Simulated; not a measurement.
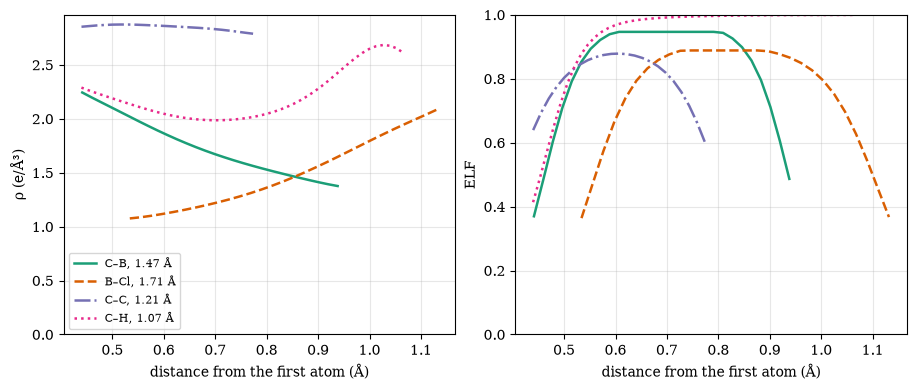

*C₂HBCl (doublet). Total electron density and ELF along straight lines between neighbouring atoms. The curves leave out the atomic cores.*

Geometry: PBE0-D4/def2-TZVP.

The calculation used UKS PBE0-D4/def2-TZVPP.

Input

```
crystal:
  periodic: [false, false, false]
  atoms:
    - {symbol: C, position_ang: [0.808694, -0.090890, 0.780183]}
    - {symbol: C, position_ang: [-0.321707, -0.098644, 0.339492]}
    - {symbol: B, position_ang: [-1.743914, -0.126106, -0.035913]}
    - {symbol: Cl, position_ang: [-2.523509, -0.012002, -1.551435]}
    - {symbol: H, position_ang: [1.804190, -0.083383, 1.161125]}
basis:
  gaussian: {orbitals: def2-TZVPP}
magnetization: {spin_polarized: true, initial_magnetization: 1}
hamiltonian: {xc: pbe0, dispersion: d4}
output: {orbitals: {seedname: orbitals}}
```

Run with:

```sh
dft run in.yaml --threads 2 --pin off --events-out ev --progress --plain --max-ram 4352MiB
```

What can be read from the curves?

Answer. C–B (1.47 Å): ρ is about 1.6 e/Å³ halfway; the ELF peaks at about 0.95 between the atoms, as expected for a covalent bond.
B–Cl (1.71 Å): ρ is about 1.5 e/Å³ halfway; the ELF peaks at about 0.90 between the atoms: a polar covalent bond.
C–C (1.21 Å): the density is about 2.9 e/Å³ at the midpoint; the ELF peaks at about 0.90 between the atoms: a short, multiple covalent bond.
C–H (1.07 Å): the density is about 2.1 e/Å³ at the midpoint; the ELF climbs to about 1 towards the hydrogen, as it does in any bond to H (a covalent bond by its length).

The PBE0-D4/def2-TZVPP run behind this (5 atoms in its input) needed 3.5 s of wall time on 2 threads of Arm Neoverse V1. The host was shared with other jobs. The program was a development build.
